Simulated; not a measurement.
# Bands of hBN bilayer along high-symmetry lines in an electric field

HBN bilayer; a = 2.508 Å in the plane. Computed with PBE (a plane-wave cutoff of 420 eV and 24 × 24 × 1 k-points). The field stands at right angles to the layer. Each panel has its zero at its own valence-band top.

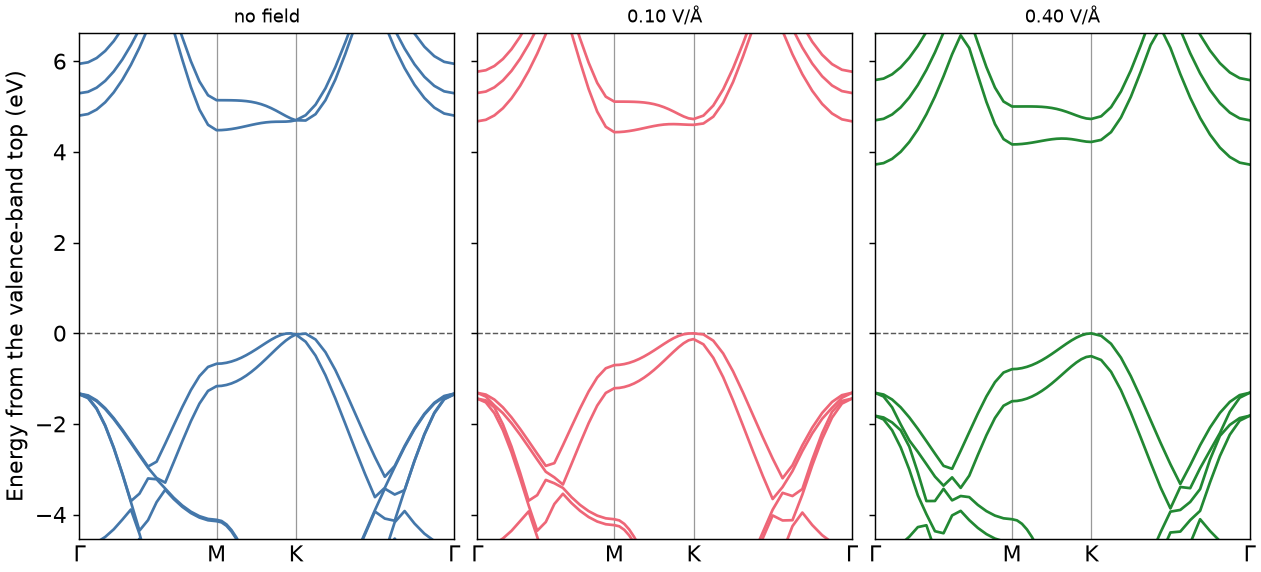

| field | gap on the path (eV) | smallest vertical gap (eV) | valence top | conduction bottom |
| --- | --- | --- | --- | --- |
| no field | 4.48 | 4.68 | between K and M (about 6 % of the way from K) | M |
| 0.10 V/Å | 4.44 | 4.60 | K | M |
| 0.40 V/Å | 3.72 | 4.22 | K | Γ |

The gap on this path is largest with no field, 4.48 eV, and smallest with 0.40 V/Å, 3.72 eV. Gaps from PBE tend to fall short of measured ones, often by a third or more.

Run times and hardware (PBE-D3(BJ), BN, 4 atoms, k-mesh 24×24×1, cutoff 420 eV), all on 2 threads of Arm Neoverse N1, shared host:

| run | runs | wall time |
| --- | --- | --- |
| SCF, bands and DOS | 1 | 16 s |
| SCF and bands | 2 | 18 s each |
